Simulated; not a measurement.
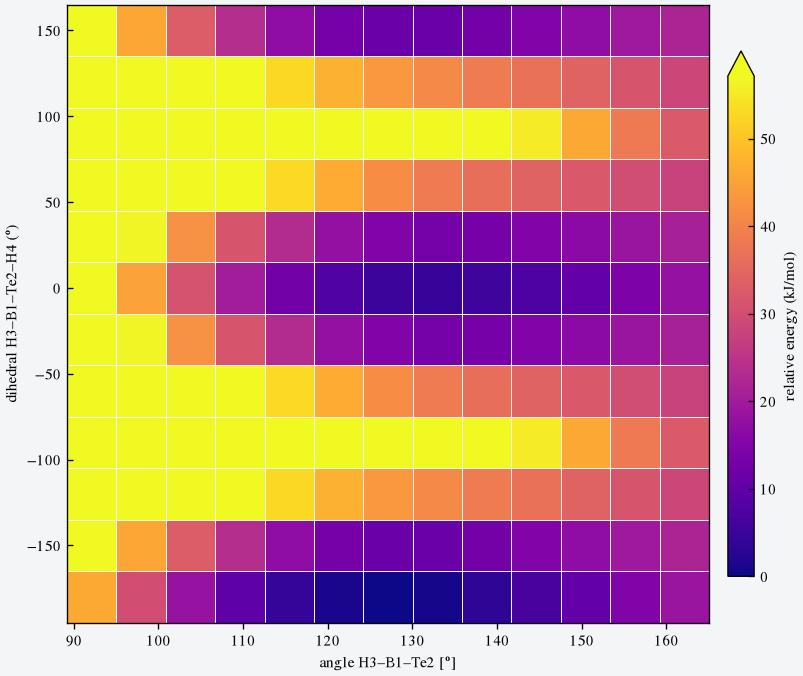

Energy landscape of BH2Te, SMILES [BH][TeH], spin multiplicity 2. 
- First axis: angle H3–B1–Te2. Second axis: dihedral H3–B1–Te2–H4.
- Nothing is relaxed (all other coordinates rigid).
- The scan uses a 13 × 12 grid; 91 points were computed and 65 follow by symmetry.
- Energies are in kJ/mol, from the lowest grid point.
- Energies and slopes of some neighbouring points disagree (a jump in structure or state, or too coarse a mesh).
- Computed with UKS PBE0-D4/def2-TZVP.

In the figure: one coloured cell a grid point, one colour for all values above the top of the scale. 

### Summarise what can be read from the map.

The lowest grid point is at angle H3–B1–Te2 = 127.1°, dihedral H3–B1–Te2–H4 = −180°. Some other grid points that lie below all their computed neighbours, which need not make them true minima: angle H3–B1–Te2 = 133.0°, dihedral H3–B1–Te2–H4 = 0° (4.2 kJ/mol higher). The highest grid point, angle H3–B1–Te2 = 92.1°, dihedral H3–B1–Te2–H4 = −90°, lies 141 kJ/mol above the lowest.

Grid values (kJ/mol):

| dihedral H3–B1–Te2–H4 ↓, angle H3–B1–Te2 → | 92.1 | 98.0 | 103.8 | 109.6 | 115.5 | 121.3 | 127.1 | 133.0 | 138.8 | 144.6 | 150.5 | 156.3 | 162.1 |
| --- | --- | --- | --- | --- | --- | --- | --- | --- | --- | --- | --- | --- | --- |
| 150 | 62 | 46 | 33 | 24 | 17 | 13 | 11 | 11 | 13 | 15 | 17 | 20 | 22 |
| 120 | 105 | 86 | 72 | 61 | 53 | 47 | 43 | 41 | 39 | 37 | 34 | 31 | 29 |
| 90 | 141 | 121 | 106 | 94 | 86 | 81 | 78 | 75 | 66 | 55 | 46 | 38 | 32 |
| 60 | 109 | 89 | 74 | 62 | 53 | 46 | 42 | 38 | 36 | 34 | 32 | 30 | 28 |
| 30 | 75 | 57 | 42 | 31 | 23 | 18 | 15 | 13 | 13 | 15 | 17 | 19 | 21 |
| 0 | 63 | 45 | 31 | 20 | 13 | 8 | 5 | 4 | 5 | 7 | 11 | 14 | 18 |
| −30 | 75 | 57 | 42 | 31 | 23 | 18 | 15 | 13 | 13 | 15 | 17 | 19 | 21 |
| −60 | 109 | 89 | 74 | 62 | 53 | 46 | 42 | 38 | 36 | 34 | 32 | 30 | 28 |
| −90 | 141 | 121 | 106 | 94 | 86 | 81 | 78 | 75 | 66 | 55 | 46 | 38 | 32 |
| −120 | 105 | 86 | 72 | 61 | 53 | 47 | 43 | 41 | 39 | 37 | 34 | 31 | 29 |
| −150 | 62 | 46 | 33 | 24 | 17 | 13 | 11 | 11 | 13 | 15 | 17 | 20 | 22 |
| −180 | 46 | 30 | 18 | 10 | 4 | 1 | 0 | 1 | 3 | 7 | 11 | 15 | 19 |

Each point was launched as `dft run input.yaml --threads 1 --pin off --max-ram 2560MiB --backend cpu --events-out ev --progress --plain --runs-dir out`. Time for the 91 points that were run: 10 min on 1 thread of Arm Neoverse N1 (shared host).
